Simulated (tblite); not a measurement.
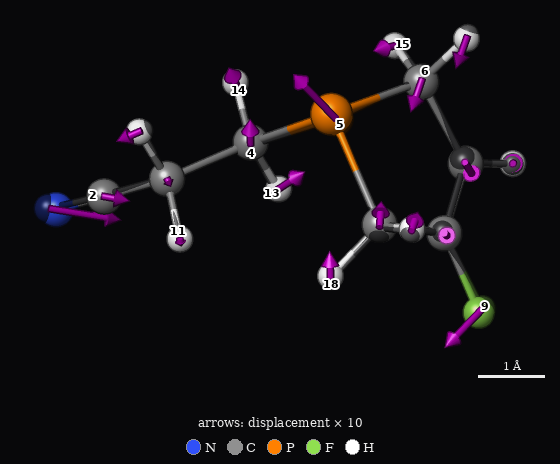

This is a relaxation of C7H9FNP. The starting structure is drawn faded, the final one solid; purple arrows show the displacements, magnified 10 times. The two geometries are superimposed by the best rigid fit.

Style: ball-and-stick. Shown at a tilt.

Theory: tblite, GFN2-xTB geometry optimisation, gas phase. 

### What did the optimiser do to the structure, and how much energy did it gain?

The P atom moves most after the best rigid fit: 0.12 Å. By element the largest moves are P 0.12 Å, N 0.12 Å, F 0.10 Å, H 0.07 Å, C 0.07 Å. Among the contacts that change: C–P 1.837 → 1.876 Å, C–C 1.469 → 1.440 Å, C–C 1.471 → 1.494 Å, C–N 1.163 → 1.143 Å. Among the angles between lasting bonds that change: C–P–C 98.7° → 91.3°, P–C–C 99.6° → 106.8°, P–C–C 99.4° → 104.8°. The energy falls by 7.40 kcal/mol in 49 geometry steps.
